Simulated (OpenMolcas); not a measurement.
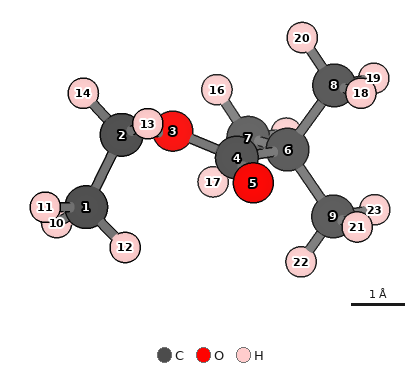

Fig. 1: The structure as given in the input (ball-and-stick view, seen at a tilt; atoms are numbered from 1 in the order of the input).

C7H14O2: single-point calculation (part 1 of 2)

C7H14O2 (ethyl pivalate), SMILES CCOC(=O)C(C)(C)C, computed with CASPT2/ANO-RCC-VDZ, DKH2 (OpenMolcas 26.06).

A bond length was changed on purpose from its optimised value.

## What the program printed
```
--- Start Module: gateway ---

                                              &GATEWAY

                       available to each process: 1.9 GB of memory, 1 thread

++    Symmetry information:
      ---------------------

                    Character Table for C1

                             E
                    a        1  x, y, xy, Rz, z, xz, Ry, yz, Rx, I
--

++    Basis set information:
      ----------------------

      Basis set label: C.ANO-RCC...3S2P.

      Electronic valence basis set:
      ------------------
      Associated Effective Charge   6.000000 au
      Associated Actual Charge      6.000000 au
      Nuclear Model: Point charge

      Shell  nPrim  nBasis  Cartesian Spherical Contaminant
         s      14       3        X
         p       9       2        X

      Basis set label: O.ANO-RCC...3S2P.

      Electronic valence basis set:
      ------------------
      Associated Effective Charge   8.000000 au
      Associated Actual Charge      8.000000 au
      Nuclear Model: Point charge

      Shell  nPrim  nBasis  Cartesian Spherical Contaminant
         s      14       3        X
         p       9       2        X

      Basis set label: C.ANO-RCC...3S2P.

      Electronic valence basis set:
      ------------------
      Associated Effective Charge   6.000000 au
      Associated Actual Charge      6.000000 au
      Nuclear Model: Point charge

      Shell  nPrim  nBasis  Cartesian Spherical Contaminant
         s      14       3        X
         p       9       2        X

      Basis set label: O.ANO-RCC...3S2P.

      Electronic valence basis set:
      ------------------
      Associated Effective Charge   8.000000 au
      Associated Actual Charge      8.000000 au
      Nuclear Model: Point charge

      Shell  nPrim  nBasis  Cartesian Spherical Contaminant
         s      14       3        X
         p       9       2        X

      Basis set label: C.ANO-RCC...3S2P.

      Electronic valence basis set:
      ------------------
      Associated Effective Charge   6.000000 au
      Associated Actual Charge      6.000000 au
      Nuclear Model: Point charge

      Shell  nPrim  nBasis  Cartesian Spherical Contaminant
         s      14       3        X
         p       9       2        X

      Basis set label: H.ANO-RCC...2S.

      Electronic valence basis set:
      ------------------
      Associated Effective Charge   1.000000 au
      Associated Actual Charge      1.000000 au
      Nuclear Model: Point charge

      Shell  nPrim  nBasis  Cartesian Spherical Contaminant
         s       8       2        X
--

++    Molecular structure info:
      -------------------------

                    ************************************************
                    **** Cartesian Coordinates / bohr, angstrom ****
                    ************************************************

     Center  Label                x              y              z                     x              y              z
        1      C1               3.223219      -2.070178      -4.758954              1.705654      -1.095491      -2.518330
        2      C2               2.311842      -3.521261      -2.449236              1.223374      -1.863371      -1.296080
        3      O3               0.514807      -2.090020      -1.033812              0.272424      -1.105991      -0.547070
        4      C4               1.426430      -0.377002       0.576763              0.754834      -0.199501       0.305210
        5      O5               3.649806      -0.023869       0.913097              1.931394      -0.012631       0.483190
        6      C6              -0.654216       1.004255       2.019418             -0.346196       0.531429       1.068630
        7      C7              -3.207387       0.803907       0.690487             -1.697276       0.425409       0.365390
        8      C8              -0.782793      -0.251676       4.631813             -0.414236      -0.133181       2.451050
        9      C9               0.128792       3.774216       2.300099              0.068154       1.997229       1.217160
       10      H10              1.226999      -1.383261      -6.222339              0.649300      -0.731990      -3.292720
       11      H11              4.489959      -3.251049      -5.860683              2.375984      -1.720381      -3.101340
       12      H12              4.232900      -0.381273      -4.168112              2.239954      -0.201761      -2.205670
       13      H13              3.912005      -3.986719      -1.222256              2.070144      -2.109681      -0.646790
       14      H14              1.315389      -5.243841      -2.995726              0.696074      -2.774921      -1.585270
       15      H15             -4.625777       1.833505       1.764740             -2.447856       0.970249       0.933860
       16      H16             -3.797000      -1.156193       0.530900             -2.009286      -0.611831       0.280940
       17      H17             -3.107590       1.605509      -1.198804             -1.644466       0.849599      -0.634380
       18      H18              1.049920      -0.155942       5.556626              0.555594      -0.082521       2.940440
       19      H19             -2.167055       0.713067       5.805239             -1.146756       0.377339       3.072000
       20      H20             -1.331380      -2.225721       4.458128             -0.704536      -1.177801       2.359140
       21      H21              2.018424       3.891530       3.095428              1.068104       2.059309       1.638030
       22      H22              0.137428       4.708270       0.469635              0.072724       2.491509       0.248520
       23      H23             -1.181204       4.761295       3.536566             -0.625066       2.519569       1.871470

                    *************************************************
                    **** InterNuclear Distances / bohr, angstrom ****
                    *************************************************

     Atom centers         bohr        angstrom
   11 H11       1 C1      2.052534        1.086154
   16 H16       7 C7      2.053071        1.086439
   21 H21       9 C9      2.053538        1.086686
   23 H23       9 C9      2.054085        1.086975
   12 H12       1 C1      2.054495        1.087192
   17 H17       7 C7      2.054738        1.087321
   22 H22       9 C9      2.055026        1.087473
   18 H18       8 C8      2.055062        1.087492
   19 H19       8 C8      2.055198        1.087564
   15 H15       7 C7      2.055705        1.087832
   20 H20       8 C8      2.056203        1.088096
   14 H14       2 C2      2.063698        1.092062
   13 H13       2 C2      2.069458        1.095110
    5 O5        4 C4      2.276230        1.204529
    4 C4        3 O3      2.521793        1.334475
   10 H10       1 C1      2.568705        1.359300
    3 O3        2 C2      2.698372        1.427917
    2 C2        1 C1      2.875943        1.521883
    6 C6        4 C4      2.884131        1.526216
    7 C7        6 C6      2.885287        1.526828
    9 C9        6 C6      2.892156        1.530463
    8 C8        6 C6      2.901466        1.535390
   17 H17      16 H16     3.330790        1.762578
   22 H22      21 H21     3.331666        1.763042
   17 H17      15 H15     3.337584        1.766173
   16 H16      15 H15     3.338791        1.766812
   23 H23      22 H22     3.338812        1.766823
   20 H20      19 H19     3.339092        1.766972
   20 H20      18 H18     3.340850        1.767901
   19 H19      18 H18     3.341544        1.768269
   12 H12      11 H11     3.341630        1.768314
   23 H23      21 H21     3.344953        1.770073
   14 H14      13 H13     3.386438        1.792026
   12 H12      10 H10     3.776144        1.998249
   11 H11      10 H10     3.777080        1.998745
   14 H14       3 O3      3.799556        2.010638
   13 H13       3 O3      3.895374        2.061343
   11 H11       2 C2      4.056498        2.146607
   12 H12       2 C2      4.062576        2.149822
   15 H15       6 C6      4.065196        2.151209
   21 H21       6 C6      4.078867        2.158443
   13 H13       1 C1      4.081151        2.159652
   23 H23       6 C6      4.085928        2.162180
   19 H19       6 C6      4.087286        2.162899
   17 H17       6 C6      4.091150        2.164943
   22 H22       6 C6      4.092463        2.165638
   16 H16       6 C6      4.093937        2.166418
   18 H18       6 C6      4.094140        2.166525
   14 H14       1 C1      4.101332        2.170331
   20 H20       6 C6      4.103487        2.171472
    5 O5        3 O3      4.229380        2.238091
    4 C4        2 C2      4.452751        2.356294
   10 H10       2 C2      4.470373        2.365619
    6 C6        3 O3      4.501485        2.382083
   13 H13       5 O5      4.509175        2.386153
    6 C6        5 O5      4.561314        2.413743
    3 O3        1 C1      4.605711        2.437237
    8 C8        4 C4      4.619502        2.444535
   13 H13      12 H12     4.666935        2.469636
    9 C9        4 C4      4.678286        2.475642
   16 H16       3 O3      4.681029        2.477094
   14 H14      11 H11     4.717742        2.496522
   13 H13      11 H11     4.731834        2.503978
   13 H13       4 C4      4.737575        2.507017
    9 C9        8 C8      4.740852        2.508751
   23 H23      19 H19     4.744147        2.510494
    8 C8        7 C7      4.746258        2.511611
    9 C9        7 C7      4.748019        2.512543
   20 H20      16 H16     4.758813        2.518255
   21 H21       5 O5      4.770150        2.524254
    7 C7        4 C4      4.783276        2.531201
   22 H22      17 H17     4.789672        2.534585
   21 H21      18 H18     4.835031        2.558588
   23 H23      15 H15     4.855555        2.569449
   19 H19      15 H15     4.860692        2.572168
   21 H21       4 C4      4.991442        2.641358
   18 H18       4 C4      4.998966        2.645339
    7 C7        3 O3      5.020234        2.656593
   14 H14      10 H10     5.032189        2.662920
    5 O5        2 C2      5.032612        2.663143
   20 H20       4 C4      5.107668        2.702861
   12 H12       5 O5      5.127028        2.713107
   22 H22       7 C7      5.145932        2.723110
   23 H23       8 C8      5.146667        2.723499
   12 H12       3 O3      5.154403        2.727592
   15 H15       9 C9      5.163226        2.732262
   16 H16       8 C8      5.169245        2.735447
   17 H17       3 O3      5.177444        2.739785
   20 H20       7 C7      5.185862        2.744240
   18 H18       9 C9      5.186481        2.744568
   19 H19       9 C9      5.189176        2.745994
   19 H19       7 C7      5.220271        2.762448
   15 H15       8 C8      5.228443        2.766773
   21 H21       8 C8      5.231964        2.768636
   17 H17       9 C9      5.236391        2.770979
   22 H22       4 C4      5.247189        2.776693
   17 H17       4 C4      5.257407        2.782100
   23 H23       7 C7      5.278874        2.793460
   16 H16       4 C4      5.281426        2.794810
   10 H10       3 O3      5.284651        2.796517
   18 H18       5 O5      5.323459        2.817053
    9 C9        5 O5      5.361600        2.837237
   12 H12       4 C4      5.512725        2.917208
--

            Nuclear Potential Energy            497.04965644 au

--- Stop Module: gateway /rc=_RC_ALL_IS_WELL_ ---

--- Start Module: seward ---

                                              &SEWARD

                       available to each process: 1.9 GB of memory, 1 thread

               SEWARD will generate:
                  Multipole Moment integrals up to order  2
                  Kinetic Energy integrals
                  Nuclear Attraction integrals (point charge)
                  One-Electron Hamiltonian integrals
                  Velocity integrals
                  Relativistic Douglas-Kroll-Hess integrals:
                    - Parametrization         : EXP
                    - DKH order of Hamiltonian: 2
                    - DKH order of Properties : 0
                         - multipole moment operators
                         - electric potential operators
                         - contact operators
                  Orbital angular momentum around (  0.7544  -0.3208   0.2903 )
                  Velocity quadrupole around (  0.7544  -0.3208   0.2903 )
                  Atomic mean-field integrals
                  RI decomposed two-electron repulsion integrals stored Cholesky style
                   - acCD auxiliary basis
                   - CD Threshold:   1.00E-04

                   Integrals are discarded if absolute value <: 1.00E-14
                   Integral cutoff threshold is set to       <: 1.00E-16

            Nuclear Potential Energy            497.04965644 au

      Basis set specifications :
      Symmetry species         a
      Basis functions          109

--- Stop Module: seward /rc=_RC_ALL_IS_WELL_ ---
--- Module seward spent 2 seconds ---

--- Start Module: rasscf ---

                                              &RASSCF

                       available to each process: 1.9 GB of memory, 1 thread

      Header of the ONEINT file:
      --------------------------

      OrdInt status: non-squared

      Cartesian coordinates in angstrom:
      -----------------------------------------------------
      No.  Label        X            Y            Z
      -----------------------------------------------------
       1   C1         1.70565400  -1.09549100  -2.51833000
       2   C2         1.22337400  -1.86337100  -1.29608000
       3   O3         0.27242400  -1.10599100  -0.54707000
       4   C4         0.75483400  -0.19950100   0.30521000
       5   O5         1.93139400  -0.01263100   0.48319000
       6   C6        -0.34619600   0.53142900   1.06863000
       7   C7        -1.69727600   0.42540900   0.36539000
       8   C8        -0.41423600  -0.13318100   2.45105000
       9   C9         0.06815400   1.99722900   1.21716000
      10   H10        0.64930000  -0.73199000  -3.29272000
      11   H11        2.37598400  -1.72038100  -3.10134000
      12   H12        2.23995400  -0.20176100  -2.20567000
      13   H13        2.07014400  -2.10968100  -0.64679000
      14   H14        0.69607400  -2.77492100  -1.58527000
      15   H15       -2.44785600   0.97024900   0.93386000
      16   H16       -2.00928600  -0.61183100   0.28094000
      17   H17       -1.64446600   0.84959900  -0.63438000
      18   H18        0.55559400  -0.08252100   2.94044000
      19   H19       -1.14675600   0.37733900   3.07200000
      20   H20       -0.70453600  -1.17780100   2.35914000
      21   H21        1.06810400   2.05930900   1.63803000
      22   H22        0.07272400   2.49150900   0.24852000
      23   H23       -0.62506600   2.51956900   1.87147000
      -----------------------------------------------------
      Nuclear repulsion energy =  497.04965644

++    Wave function specifications:
      -----------------------------

      Number of closed shell electrons          66
      Number of electrons in active shells       6
      Max number of holes in RAS1 space          0
      Max nr of electrons in RAS3 space          0
      Number of inactive orbitals               33
      Number of active orbitals                  6
      Number of secondary orbitals              70
      Spin quantum number                      0.0
      State symmetry                             1
--

++    Orbital specifications:
      -----------------------

      Symmetry species                           1
                                                 a
      Frozen orbitals                            0
      Inactive orbitals                         33
      Active orbitals                            6
      RAS1 orbitals                              0
      RAS2 orbitals                              6
      RAS3 orbitals                              0
      Secondary orbitals                        70
      Deleted orbitals                           0
      Number of basis functions                109
--

++    CI expansion specifications:
      ----------------------------

      Number of CSFs                           175
      Number of spin combinations              210
      Number of determinants                   400
      Number of root(s) required                 1
      Root chosen for geometry opt.              1
      CI root used                               1

      highest root included in the CI            1
      max. size of the explicit Hamiltonian    175
--

++    Optimization specifications:
      ----------------------------
```

The OpenMolcas run behind this (23 atoms in its input) took 13 s of wall time on one thread of Arm Neoverse V1. The command was `pymolcas step4.inp > step4.log`. The host was shared with other jobs.
